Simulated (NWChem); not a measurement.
## Energy and gradient calculation, with input and output: MoF$_{4}$ (part 1 of 3)

- system: MoF$_{4}$, multiplicity 3, SMILES [F][Mo]([F])([F])[F]
- method: HF/def2-SVP, UHF, core potentials def2-SVP (NWChem 7.3.0)

The geometry comes from this level: GFN2-xTB.

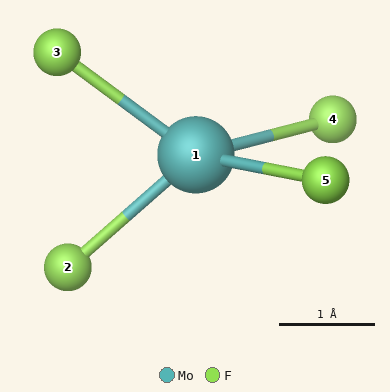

The structure as given in the input (ball-and-stick view, seen at a tilt; atoms are numbered from 1 in the order of the input). Sticks mark near contacts. Bond lengths as drawn: F–Mo 1.83 Å.

## Results in brief

- outcome: converged
- total energy: −465.064329 hartree
- basis functions: 87
- largest force: 1.683 eV/Å
- ⟨S²⟩: 2.011
- dipole moment: 0.01 D
- hardware: 1 thread of AMD EPYC (Zen 5), 16 GiB of memory available, shared host
- wall time: 16 s
- peak memory: 0.12 GiB

## The input
```
start test
title "F4Mo hf"
memory stack 880 mb heap 220 mb global 1100 mb
charge 0

geometry noautosym nocenter noautoz
  Mo   -0.000220   -0.000860    0.000030
  F     0.480980   -0.011910    1.769910
  F     1.825590    0.009750   -0.161390
  F    -1.157170    1.178450   -0.794970
  F    -1.149190   -1.175430   -0.813590
end

basis spherical bse
  * library def2-SVP
end

ecp bse
  Mo library def2-SVP
end

scf
  triplet
  uhf
  thresh 1e-08
  maxiter 80
  print medium
end

task scf gradient
```

Run as:
```bash
nwchem test.nw > test.out
```

## What the program printed
```
Northwest Computational Chemistry Package (NWChem) 7.3.0
             --------------------------------------------------------

           Job information
           ---------------

    nwchem branch   = 7.3.0
    use scalapack   = T
    input           = test.nw
    prefix          = test.
    data base       = ./test.db
    status          = startup
    nproc           =        1

           Memory information
           ------------------

    heap     =     28835840 doubles =      220.0 Mbytes
    stack    =    115343357 doubles =      880.0 Mbytes
    global   =    144179200 doubles =     1100.0 Mbytes (distinct from heap & stack)
    total    =    288358397 doubles =     2200.0 Mbytes
    verify   = yes
    hardfail = no

           Directory information
           ---------------------

  0 permanent = .
  0 scratch   = .

                                NWChem Input Module
                                -------------------

                                      F4Mo hf
                                      -------

 Scaling coordinates for geometry "geometry" by  1.889725989
 (inverse scale =  0.529177249)

                             Geometry "geometry" -> ""
                             -------------------------

 Output coordinates in angstroms (scale by  1.889725989 to convert to a.u.)

  No.       Tag          Charge          X              Y              Z
 ---- ---------------- ---------- -------------- -------------- --------------
    1 Mo                  42.0000    -0.00022000    -0.00086000     0.00003000
    2 F                    9.0000     0.48098000    -0.01191000     1.76991000
    3 F                    9.0000     1.82559000     0.00975000    -0.16139000
    4 F                    9.0000    -1.15717000     1.17845000    -0.79497000
    5 F                    9.0000    -1.14919000    -1.17543000    -0.81359000

      Atomic Mass
      -----------

      Mo                97.905500
      F                 18.998400

 Effective nuclear repulsion energy (a.u.)     525.2798542861

            Nuclear Dipole moment (a.u.)
            ----------------------------
        X                 Y               Z
 ---------------- ---------------- ----------------
    -0.0138894860    -0.0536304236     0.0017007534

            XYZ format geometry
            -------------------
     5
 geometry
 Mo                   -0.00022000    -0.00086000     0.00003000
 F                     0.48098000    -0.01191000     1.76991000
 F                     1.82559000     0.00975000    -0.16139000
 F                    -1.15717000     1.17845000    -0.79497000
 F                    -1.14919000    -1.17543000    -0.81359000

 ==============================================================================
                                internuclear distances
 ------------------------------------------------------------------------------
       center one      |      center two      | atomic units |  angstroms
 ------------------------------------------------------------------------------
    2 F                |   1 Mo               |     3.46606  |     1.83416
    3 F                |   1 Mo               |     3.46380  |     1.83296
    4 F                |   1 Mo               |     3.46461  |     1.83339
    5 F                |   1 Mo               |     3.46481  |     1.83350
 ------------------------------------------------------------------------------
                         number of included internuclear distances:          4
 ==============================================================================

 ==============================================================================
                                 internuclear angles
 ------------------------------------------------------------------------------
        center 1       |       center 2       |       center 3       |  degrees
 ------------------------------------------------------------------------------
    2 F                |   1 Mo               |   3 F                |    79.84
    2 F                |   1 Mo               |   4 F                |   126.01
    2 F                |   1 Mo               |   5 F                |   126.07
    3 F                |   1 Mo               |   4 F                |   125.92
    3 F                |   1 Mo               |   5 F                |   126.07
    4 F                |   1 Mo               |   5 F                |    79.87
 ------------------------------------------------------------------------------
                            number of included internuclear angles:          6
 ==============================================================================

 Summary of "ao basis" -> "" (spherical)
 ------------------------------------------------------------------------------
       Tag                 Description            Shells   Functions and Types
 ---------------- ------------------------------  ------  ---------------------
 *                          def2-SVP                  on all atoms

                 ECP       "ecp basis" -> "" (cartesian)
                -----
  [basis functions not shown]

                      Basis "ao basis" -> "ao basis" (spherical)
                      -----
  [basis functions not shown]

 Summary of "ao basis" -> "ao basis" (spherical)
 ------------------------------------------------------------------------------
       Tag                 Description            Shells   Functions and Types
 ---------------- ------------------------------  ------  ---------------------
 Mo                         def2-SVP                11       31   5s3p2d1f
 F                          def2-SVP                 6       14   3s2p1d

                                 NWChem SCF Module
                                 -----------------

                                      F4Mo hf

  ao basis        = "ao basis"
  functions       =    87
  atoms           =     5
  alpha electrons =    26
  beta  electrons =    24
  charge          =   0.00
  wavefunction    = UHF
  input vectors   = atomic
  output vectors  = ./test.movecs
  use symmetry    = F
  symmetry adapt  = F

 Summary of "ao basis" -> "ao basis" (spherical)
 ------------------------------------------------------------------------------
       Tag                 Description            Shells   Functions and Types
 ---------------- ------------------------------  ------  ---------------------
 Mo                         def2-SVP                11       31   5s3p2d1f
 F                          def2-SVP                 6       14   3s2p1d

 Forming initial guess at       0.0s

      Superposition of Atomic Density Guess
      -------------------------------------

 Sum of atomic energies:        -474.46203341

      Non-variational initial energy
      ------------------------------

 Total energy =    -464.204108
 1-e energy   =   -1137.578400
 2-e energy   =     439.018556
 HOMO         =      -0.117505
 LUMO         =      -0.076811

 Starting SCF solution at       0.2s

 ----------------------------------------------
         Quadratically convergent UHF

 Convergence threshold     :          1.000E-08
 Maximum no. of iterations :           80
 Integral*density screening:          1.000E-10
 ----------------------------------------------

              iter       energy          gnorm     gmax       time
             ----- ------------------- --------- --------- --------
                 1     -464.6678318008  1.69D+00  4.17D-01      0.5
                 2     -465.0169313870  3.45D-01  1.26D-01      1.5
                 3     -465.0603713410  1.52D-01  3.38D-02      2.2
                 4     -465.0642971884  7.91D-03  3.40D-03      3.4
                 5     -465.0643287654  4.14D-05  1.70D-05      5.5
  ga_iter_lsolve: convergence stagnant ... aborting solve
                 6     -465.0643287728  1.50D-07  3.71D-08     10.6
  ga_iter_lsolve: convergence stagnant ... aborting solve
                 7     -465.0643287728  3.12D-09  2.23D-09     14.3

       Final UHF  results
       ------------------

         Total SCF energy =   -465.064328772807
      One electron energy =  -1139.437489225414
      Two electron energy =    440.017424823847
 Nuclear repulsion energy =    234.355735628761

                       Sz =      1.0000
                 Sz(Sz+1) =      2.0000
                      S^2 =      2.0114

        Time for solution =     14.2s

          Final alpha eigenvalues
          -----------------------

              1
    1  -26.3042
    2  -26.3041
    3  -26.3041
    4  -26.3038
    5   -3.3171
    6   -2.1811
    7   -2.1670
    8   -2.1669
    9   -1.5710
   10   -1.5463
   11   -1.5462
   12   -1.5336
   13   -0.7919
   14   -0.7348
   15   -0.7331
   16   -0.7330
   17   -0.7177
   18   -0.6793
   19   -0.6700
   20   -0.6700
   21   -0.6682
   22   -0.6656
   23   -0.6482
   24   -0.6481
   25   -0.5195
   26   -0.4705
   27   -0.0276
   28    0.0599
   29    0.0600
   30    0.0638
   31    0.0976
   32    0.0976
   33    0.1360
   34    0.2799
   35    0.3747
   36    0.3748

          Final beta eigenvalues
          ----------------------

              1
    1  -26.3018
    2  -26.3017
    3  -26.3017
    4  -26.3014
    5   -3.2059
    6   -2.0509
    7   -2.0264
    8   -2.0262
    9   -1.5650
   10   -1.5367
   11   -1.5365
   12   -1.5186
   13   -0.7418
   14   -0.7265
   15   -0.7264
   16   -0.6992
   17   -0.6828
   18   -0.6705
   19   -0.6672
   20   -0.6604
   21   -0.6604
   22   -0.6443
   23   -0.6275
   24   -0.6273
   25    0.0147
   26    0.0156
   27    0.0314
   28    0.0834
   29    0.0834
   30    0.1060
   31    0.1143
   32    0.1144
   33    0.1370
   34    0.3193
   35    0.4097
   36    0.4150

                    UHF Final Alpha Molecular Orbital Analysis
                    ------------------------------------------

 Vector   13  Occ=1.000000D+00  E=-7.919309D-01
              MO Center=  9.2D-04, -4.9D-04, -2.1D-03, r^2= 3.0D+00
   Bfn.  Coefficient  Atom+Function         Bfn.  Coefficient  Atom+Function
  ----- ------------  ---------------      ----- ------------  ---------------
    18      0.371233  1 Mo d  1              19     -0.265957  1 Mo d  2
    64     -0.262728  4 F  py                78      0.263085  5 F  py
    51      0.229188  3 F  pz                37     -0.202073  2 F  pz
    67      0.169215  4 F  py                81     -0.169474  5 F  py
    35      0.168371  2 F  px

 Vector   14  Occ=1.000000D+00  E=-7.347935D-01
              MO Center=  3.3D-02,  5.8D-04, -5.2D-02, r^2= 2.7D+00
   Bfn.  Coefficient  Atom+Function         Bfn.  Coefficient  Atom+Function
  ----- ------------  ---------------      ----- ------------  ---------------
    16      0.422765  1 Mo d -1              15     -0.322557  1 Mo d -2
    50      0.271361  3 F  py                36     -0.231341  2 F  py
    65     -0.216261  4 F  pz                79      0.216667  5 F  pz
    53     -0.183877  3 F  py                39      0.155746  2 F  py

 Vector   15  Occ=1.000000D+00  E=-7.331177D-01
              MO Center= -1.6D-01,  2.0D-02, -4.9D-02, r^2= 3.4D+00
   Bfn.  Coefficient  Atom+Function         Bfn.  Coefficient  Atom+Function
  ----- ------------  ---------------      ----- ------------  ---------------
    36      0.266796  2 F  py                63     -0.252570  4 F  px
    50      0.233912  3 F  py                15     -0.227685  1 Mo d -2
    16     -0.203006  1 Mo d -1              79      0.194575  5 F  pz
    39     -0.187459  2 F  py                64      0.179070  4 F  py
    66      0.177948  4 F  px                78      0.177143  5 F  py

 Vector   16  Occ=1.000000D+00  E=-7.330350D-01
              MO Center=  1.2D-01, -1.9D-02,  8.9D-02, r^2= 3.4D+00
   Bfn.  Coefficient  Atom+Function         Bfn.  Coefficient  Atom+Function
  ----- ------------  ---------------      ----- ------------  ---------------
    49     -0.293013  3 F  px                37      0.277793  2 F  pz
    65      0.249293  4 F  pz                17      0.246157  1 Mo d  0
    77     -0.216722  5 F  px                52      0.205183  3 F  px
    40     -0.193653  2 F  pz                68     -0.175805  4 F  pz
    79      0.163502  5 F  pz                80      0.152714  5 F  px

 Vector   17  Occ=1.000000D+00  E=-7.176507D-01
              MO Center=  1.9D-03,  2.1D-04, -3.7D-03, r^2= 3.6D+00
   Bfn.  Coefficient  Atom+Function         Bfn.  Coefficient  Atom+Function
  ----- ------------  ---------------      ----- ------------  ---------------
    51      0.310048  3 F  pz                35      0.301111  2 F  px
    78     -0.233702  5 F  py                64      0.232056  4 F  py
    54     -0.221289  3 F  pz                38     -0.215761  2 F  px
    63      0.168342  4 F  px                77      0.169068  5 F  px
    81      0.165497  5 F  py                67     -0.164327  4 F  py
```
